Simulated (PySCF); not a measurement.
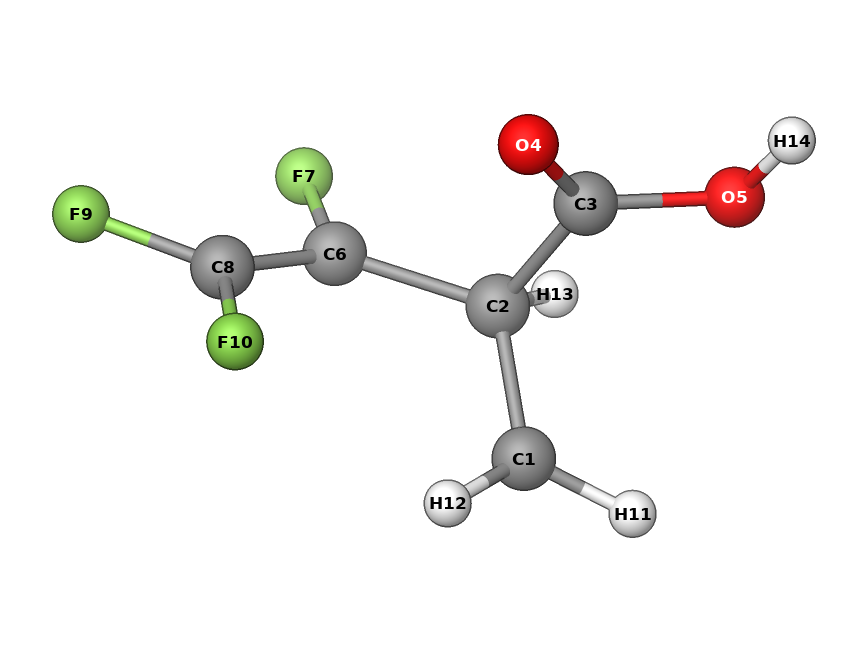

Charge 0, doublet. Computed geometry: GFN2-xTB optimisation. No frequency run is at hand to confirm it as a minimum. Level of theory: UKS B3LYP, pcH-1 on C F H O, non-relativistic (PySCF 2.14.0). Fermi-contact and spin-dipolar terms alone, no spin-orbit part.

Which nucleus has the largest dipolar (anisotropic) hyperfine coupling?

Answer. 13C at C1: principal values −80.4, −79.6, 160.0 MHz.

List the isotropic and dipolar parts for the nuclei with the largest dipolar parts, one of each equivalent set.

```tsv
atom	isotope	a_iso (MHz)	dipolar part (MHz)
C1	13C	97.4	−80.4, −79.6, 160.0
H11	1H	−62.3	−38.5, −0.7, 39.2
H12	1H	−62.3	−38.6, −0.5, 39.0
O4	17O	−3.5	−18.3, 7.6, 10.7
F7	19F	9.8	−7.5, −5.1, 12.6
C3	13C	87.2	−7.2, −5.4, 12.6
H13	1H	49.6	−4.8, −4.4, 9.1
F10	19F	−1.7	−4.5, −0.9, 5.4
```

The PySCF run behind this (14 atoms in its input) took 94 s on one thread of Arm Neoverse V2, with a peak memory of 0.97 GiB. The host was shared with other jobs, which can slow a run.
